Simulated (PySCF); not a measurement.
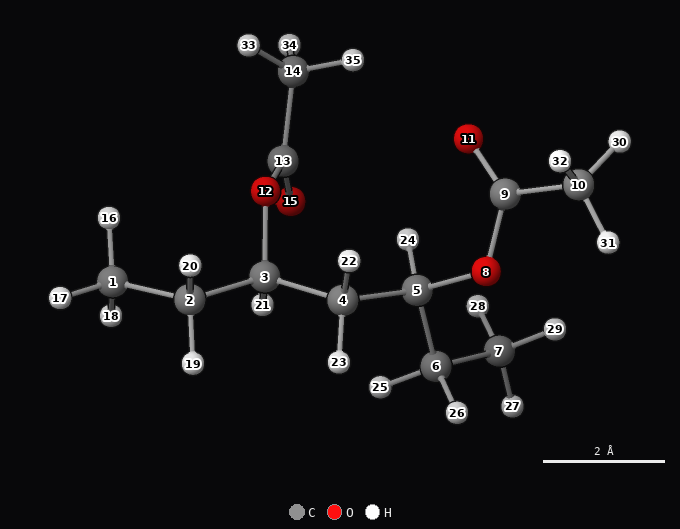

Fig. 1: The input geometry (ball-and-stick view, seen on its broad side; atoms are numbered from 1 in the order of the input). Bond lengths as drawn: C–C 1.50 to 1.54 Å, C–H 1.09 to 1.10 Å and C–O 1.20 to 1.44 Å.

# NMR shielding calculation of C₁₁H₂₀O₄

C₁₁H₂₀O₄, computed with GIAO revPBE/6-31G* NMR shielding, non-relativistic, gas phase (PySCF 2.14.0).

The geometry comes from this level: GFN2-xTB. Figures and captions count atoms from 1; the log counts them from 0 in places.

**Input file**
```
{"job": {"xc": "revPBE", "basis": "6-31G*", "grid": 3, "scf": {"aux": "def2-universal-jkfit"}, "kind": "nmr", "pop": false}, "charge": 0, "multiplicity": 1}
C      2.751092     2.948409    -0.782136
C      1.248862     2.737586    -0.636274
C      0.897059     1.258346    -0.478375
C     -0.617563     1.026539    -0.436941
C     -0.974022    -0.465103    -0.509976
C     -1.150923    -0.952295    -1.945498
C     -1.241953    -2.471162    -2.021338
O     -2.201947    -0.702314     0.195825
C     -2.118877    -1.096299     1.466394
C     -3.490760    -1.295838     2.058090
O     -1.085775    -1.265533     2.061697
O      1.439995     0.795324     0.761749
C      2.075689    -0.380344     0.786048
C      2.377163    -0.782479     2.201078
O      2.340380    -1.026550    -0.195375
H      3.272362     2.568539     0.092911
H      2.976549     4.006707    -0.886128
H      3.125905     2.425651    -1.659362
H      0.733940     3.123286    -1.517315
H      0.883489     3.275596     0.239878
H      1.350123     0.673993    -1.289646
H     -0.990231     1.432007     0.506481
H     -1.099787     1.562029    -1.255390
H     -0.197092    -1.054095    -0.009528
H     -0.296963    -0.607393    -2.529551
H     -2.057160    -0.500614    -2.353980
H     -1.383037    -2.791355    -3.050515
H     -0.327496    -2.920417    -1.640828
H     -2.080033    -2.831378    -1.429223
H     -3.513559    -2.232141     2.609119
H     -4.242503    -1.292641     1.275614
H     -3.690293    -0.487224     2.758368
H      2.688197     0.080630     2.781477
H      3.136071    -1.558149     2.217085
H      1.451669    -1.168765     2.628130
```

The first line tells a small driver script what to run in PySCF; the rest is the geometry in Å.

Hardware: 1 CPU thread, shared host.

Launch command:
```bash
OMP_NUM_THREADS=1 python <driver script> task.json out
```

**Output**
```
final grid: 407792 points
cycle   1  E = -731.4673405992  dE =  1.802e+00  |g| = 1.447e+00  |ddm| = 5.422e+00
cycle   2  E = -729.9566985829  dE =  1.511e+00  |g| = 3.032e+00  |ddm| = 3.946e+00
cycle   3  E = -731.7574393770  dE = -1.801e+00  |g| = 8.190e-01  |ddm| = 3.187e+00
cycle   4  E = -731.8964059528  dE = -1.390e-01  |g| = 1.987e-01  |ddm| = 8.163e-01
cycle   5  E = -731.9016927937  dE = -5.287e-03  |g| = 1.032e-01  |ddm| = 2.101e-01
cycle   6  E = -731.9040052051  dE = -2.312e-03  |g| = 1.645e-02  |ddm| = 8.886e-02
cycle   7  E = -731.9040462054  dE = -4.100e-05  |g| = 1.031e-02  |ddm| = 2.140e-02
cycle   8  E = -731.9040649486  dE = -1.874e-05  |g| = 4.001e-03  |ddm| = 1.052e-02
cycle   9  E = -731.9040681713  dE = -3.223e-06  |g| = 6.823e-04  |ddm| = 3.979e-03
cycle  10  E = -731.9040682719  dE = -1.006e-07  |g| = 2.074e-04  |ddm| = 9.284e-04
cycle  11  E = -731.9040682750  dE = -3.069e-09  |g| = 1.850e-04  |ddm| = 3.299e-04
cycle  12  E = -731.9040682820  dE = -7.005e-09  |g| = 3.208e-05  |ddm| = 1.510e-04
cycle  13  E = -731.9040682821  dE = -1.085e-10  |g| = 2.403e-05  |ddm| = 4.247e-05
converged SCF energy = -731.9040682821

GIAO shielding tensors (ppm)
atom      isotropic    diamagn.    paramagn.     s11        s22        s33       span
  0 C      178.611     246.427     -67.816    166.432    177.918    191.482     25.049
  1 C      160.635     248.726     -88.091    146.771    158.077    177.057     30.285
  2 C      123.404     247.451    -124.047     87.149    136.328    146.734     59.585
  3 C      145.318     253.428    -108.109    129.577    139.168    167.210     37.633
  4 C      121.356     253.096    -131.740     85.959    127.791    150.317     64.358
  5 C      161.899     250.679     -88.780    149.581    160.287    175.829     26.247
  6 C      178.184     248.828     -70.644    165.348    177.376    191.829     26.481
  7 O      105.420     401.188    -295.768    -35.917    161.989    190.187    226.104
  8 C       37.618     247.373    -209.756    -43.945     71.243     85.555    129.500
  9 C      171.125     253.768     -82.643    151.489    164.981    196.904     45.414
 10 O      -35.579     406.016    -441.594   -281.739   -147.119    322.122    603.861
 11 O      120.434     401.384    -280.950    -12.896    174.861    199.337    212.233
 12 C       34.576     247.941    -213.365    -50.238     66.897     87.069    137.306
 13 C      171.049     256.006     -84.957    150.777    164.692    197.678     46.901
 14 O      -39.541     405.181    -444.722   -292.272   -137.530    311.180    603.452
 15 H       31.271      30.152       1.119     26.267     31.835     35.713      9.446
 16 H       31.501      28.318       3.183     26.926     28.809     38.767     11.841
 17 H       31.600      29.988       1.613     27.486     30.323     36.991      9.505
 18 H       30.947      32.777      -1.829     25.643     31.685     35.513      9.869
 19 H       30.709      33.083      -2.374     26.570     31.167     34.391      7.821
 20 H       27.097      36.471      -9.374     25.833     26.923     28.535      2.702
 21 H       30.698      37.225      -6.528     27.023     32.362     32.709      5.686
 22 H       30.798      36.364      -5.565     26.473     32.640     33.283      6.810
 23 H       27.214      40.011     -12.797     24.337     26.034     31.272      6.935
 24 H       30.568      34.984      -4.416     25.855     31.845     34.005      8.151
 25 H       30.817      33.910      -3.093     26.854     30.511     35.086      8.232
 26 H       31.474      30.003       1.470     27.019     28.688     38.715     11.696
 27 H       31.503      32.202      -0.699     27.069     31.014     36.424      9.355
 28 H       31.382      31.731      -0.349     26.516     31.369     36.260      9.743
 29 H       30.594      27.936       2.658     27.177     28.978     35.627      8.451
 30 H       30.676      30.141       0.534     26.058     31.379     34.590      8.532
 31 H       30.439      29.468       0.971     27.557     28.820     34.939      7.382
 32 H       30.530      31.133      -0.603     26.521     30.386     34.684      8.163
 33 H       30.793      29.551       1.242     27.054     29.155     36.170      9.117
 34 H       29.403      32.643      -3.240     24.931     30.017     33.262      8.330
```

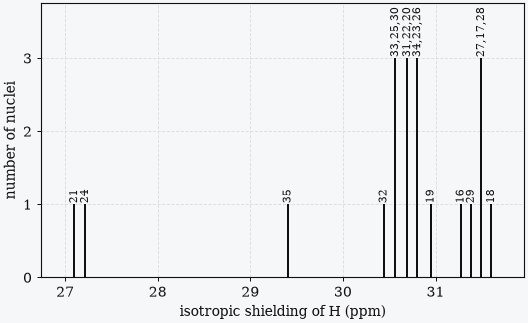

Fig. 2: Isotropic shieldings of the hydrogen nuclei in this fixed geometry, labelled by atom number; shielding grows to the right, so chemical shift grows to the left. The least shielded is H21 (27.1 ppm), the most shielded H18 (31.6 ppm).

**Results in brief**

- outcome: converged
- total energy: −731.904068 hartree
- HOMO: −5.66 eV
- LUMO: −0.30 eV
- dipole moment: 2.57 D
- isotropic shielding, C: 34.6 to 178.6 ppm
- isotropic shielding, O: −39.5 to 120.4 ppm
- isotropic shielding, H: 27.1 to 31.6 ppm
- wall time: 2.5 min
- peak memory: 1.3 GiB

Hardware used: one thread of Arm Neoverse V1. The machine was shared with other jobs.
